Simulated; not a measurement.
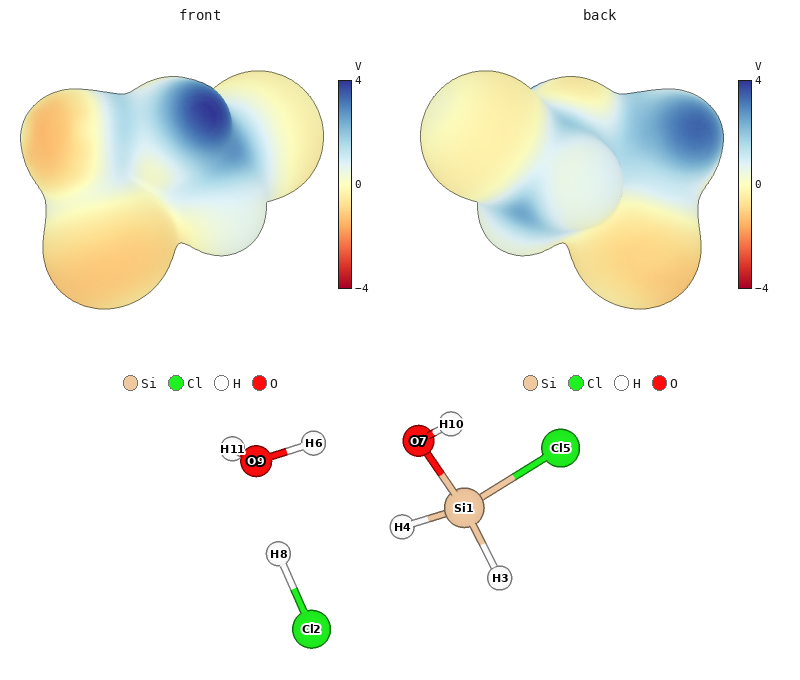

Figure. ClH3OSi···HCl···H2O. The molecular electrostatic potential painted on the density surface at 0.004 e/bohr³, seen from the front and from behind; the colour scale runs from red (negative) to blue (positive). The bare structure is drawn below in the same view.

These are results of an electronic-structure code, RKS PBE/def2-SVP, not measurements.

Input

```
crystal:
  periodic: [false, false, false]
  atoms:
    - { symbol: Si, position_ang: [-0.195781, 1.6076, -0.132396] }
    - { symbol: Cl, position_ang: [-0.13662, -0.971278, -2.396235] }
    - { symbol: H, position_ang: [0.47671, 2.006405, -1.404423] }
    - { symbol: H, position_ang: [-1.504894, 0.913932, -0.278182] }
    - { symbol: Cl, position_ang: [-0.493954, 3.370933, 0.942122] }
    - { symbol: H, position_ang: [0.389134, -1.680157, 1.054613] }
    - { symbol: O, position_ang: [0.779023, 0.534995, 0.819206] }
    - { symbol: H, position_ang: [-0.041413, -1.734786, -1.323611] }
    - { symbol: O, position_ang: [-0.009809, -2.529486, 0.787968] }
    - { symbol: H, position_ang: [1.690672, 0.860901, 0.94111] }
    - { symbol: H, position_ang: [-0.952968, -2.379057, 0.989728] }
basis:
  gaussian: { orbitals: def2-SVP }
hamiltonian:
  xc: pbe
relax:
  f_tol: 0.03
  max_steps: 50
output:
  orbitals: {}
```

Command:

```sh
dft run input.yaml --threads 2 --pin off --max-ram 3072MiB --backend cpu --events-out ev --progress --plain --runs-dir out
```

The fields are those of the run's last geometry, not of the input's.

Q: Describe the electrostatic potential map.

A: The most negative region (about −1.3 V, or −30 kcal/mol for a unit charge) lies over O9, the most positive (about +3.9 V, or +90 kcal/mol for a unit charge) over H10. Cl5 shows a σ-hole: about +0.2 V at the tip opposite its bond, against about −0.2 V on its flanks. O9 is a likely acceptor of a hydrogen bond.

Timing: the PBE/def2-SVP relaxation behind this (11 atoms in its input) took 8.6 s of wall time on 2 threads of AMD EPYC 9R45 (Zen 5), with a peak memory of 0.17 GiB. The host was shared, so the time is rough. The program was a development build.
